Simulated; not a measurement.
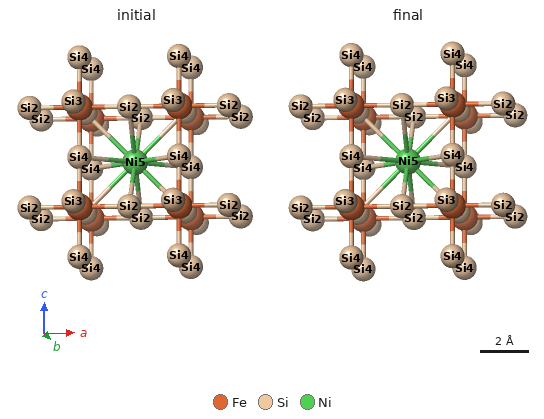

The structure of solid FeSi3Ni (a generated structure, set up in Pm-3m) (coarse preliminary run) before (left) and after (right) a relaxation, at one scale.

The picture is a ball-and-stick view of the cell of the calculation, seen from a free direction.

The calculation used DFT PBE, scalar-relativistic, plane waves, PAW.

The input:
```yaml
crystal:
  lattice:
    - [4.21276055, 0.0, 0.0]
    - [0.0, 4.21276055, 0.0]
    - [0.0, 0.0, 4.21276055]
  atoms:
    - { symbol: Fe, position: [0.0, 0.0, 0.0], spin: 4.0 }
    - { symbol: Si, position: [0.5, 0.0, 0.0] }
    - { symbol: Si, position: [0.0, 0.5, 0.0] }
    - { symbol: Si, position: [0.0, 0.0, 0.5] }
    - { symbol: Ni, position: [0.5, 0.5, 0.5], spin: 2.0 }
basis:
  ecutwfc: 420
kpoints:
  mp_grid: { grid: [4, 4, 4] }
hamiltonian:
  xc: pbe
scf:
  occupations: { method: gaussian, width: 0.1 }
  lower_state_search: "off"
output:
  forces: true
  stress: true
  eigenvalues: true
  populations: true
magnetization:
  spin_polarized: true
relax:
  adjacent_minimum: "off"
  f_tol: 0.04
  max_steps: 70
  cell: { stress_tol: 0.4 }
```

Command:
```bash
dft run input.yaml --threads 1 --pin off --max-ram 2560MiB --backend cpu --events-out ev --progress --plain --runs-dir out
```

### What changed between the two?

After 2 accepted moves (3 points after the start) the energy has fallen by 12.3 meV per atom. All forces vanish by symmetry, so only the cell relaxes. The pressure goes from 5.66 to 0.13 GPa. At 1 point the geometry stayed and the basis and grid were re-selected for the new cell (energy shift of 0.3 meV per atom at most each time). The atoms keep their places relative to the cell (all moves are under 0.005 Å). The drawn cell changes as follows: a = b = c 4.213 → 4.278 Å (+1.6 %); the volume changes by +4.7 %. Among the contacts that change: Si2–Ni5 2.979 → 3.025 Å, Fe1–Si2 2.106 → 2.139 Å. The space group stays Pm-3m (No. 221). The program noted that the starting moments weren't kept.

Limits of the set-up: the k-point mesh is coarse for a cell with partly filled bands.

The PBE cell relaxation behind this (5 atoms in its input) took 34 s of wall time on one thread of Intel Xeon at 2.7 GHz, with a peak memory of 0.41 GiB. The host was shared, so the time is rough. The program was a development build.
